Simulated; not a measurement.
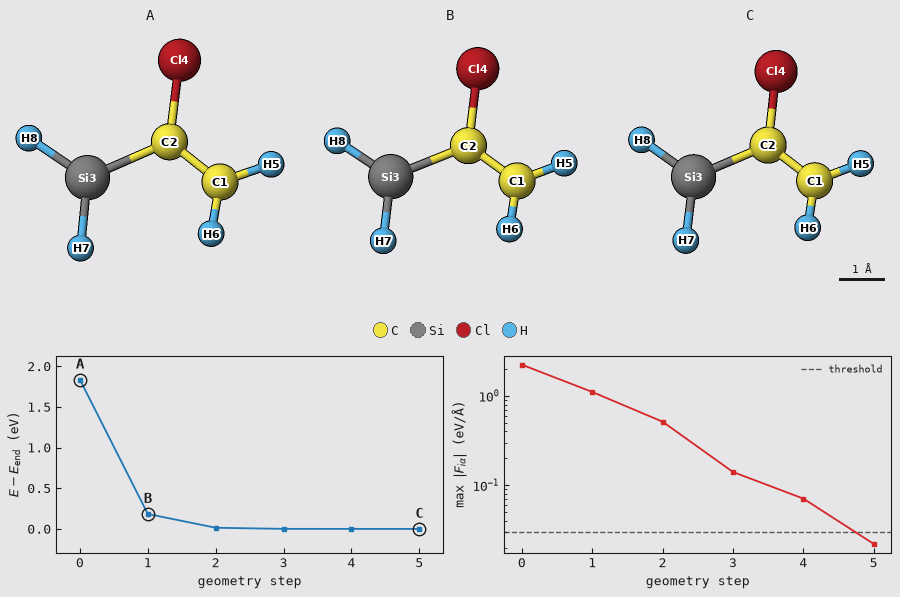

Frames of a relaxation of C2H4ClSi (charge +1), marked on the history of the run. A ball-and-stick model, seen from a free direction.



Level of theory: RKS PBE-D4/def2-SVP.

Input
```yaml
crystal:
  periodic: [false, false, false]
  atoms:
    - {symbol: C, position_ang: [-0.180677, 1.456702, -0.310047]}
    - {symbol: C, position_ang: [-0.464404, -0.015650, -0.494751]}
    - {symbol: Si, position_ang: [0.544134, -1.294934, 0.685225]}
    - {symbol: Cl, position_ang: [-1.711399, -0.702261, -1.771392]}
    - {symbol: H, position_ang: [-0.741382, 2.306344, -0.977164]}
    - {symbol: H, position_ang: [0.623632, 1.839469, 0.518204]}
    - {symbol: H, position_ang: [1.611689, -0.665838, 1.774853]}
    - {symbol: H, position_ang: [0.318406, -2.923831, 0.575072]}
basis:
  gaussian: {orbitals: def2-SVP}
total_charge: 1
hamiltonian: {xc: pbe, dispersion: d4}
relax: {f_tol: 0.03, max_steps: 250}
```

Launched with:
```bash
dft run in.yaml --threads 2 --pin off --events-out ev --progress --plain --max-ram 4352MiB
```

What happens along the run?

The energy falls by 1.836 eV in 5 geometry steps. Largest force component: 2.2 eV/Å at the start, 0.022 eV/Å at the end. The largest move after the best rigid fit is that of H8, 0.29 Å. By element the largest moves are H 0.29 Å, Cl 0.27 Å, Si 0.14 Å, C 0.13 Å. Among the contacts that change: C2–Si3 2.011 → 1.822 Å, C2–Cl4 1.912 → 1.724 Å, Si3–H7 1.650 → 1.492 Å, C1–C2 1.511 → 1.371 Å. From step 0 to 1: Cl and H atoms move most (0.20 Å), energy −1.652 eV. From step 1 to 5: H8 moves most (0.10 Å), energy −0.184 eV.

```csv
step,"E − E(0), eV","largest force component, eV/Å"
0,0.0000,2.2280
1,-1.6522,1.1053
2,-1.8217,0.5141
3,-1.8354,0.1409
4,-1.8356,0.0711
5,-1.8364,0.0222
```

Timing: the run behind this (8 atoms in its input) took 15 s of wall time on 2 threads of Intel Xeon Platinum 8259CL. The host was shared with other jobs. The program was a development build.
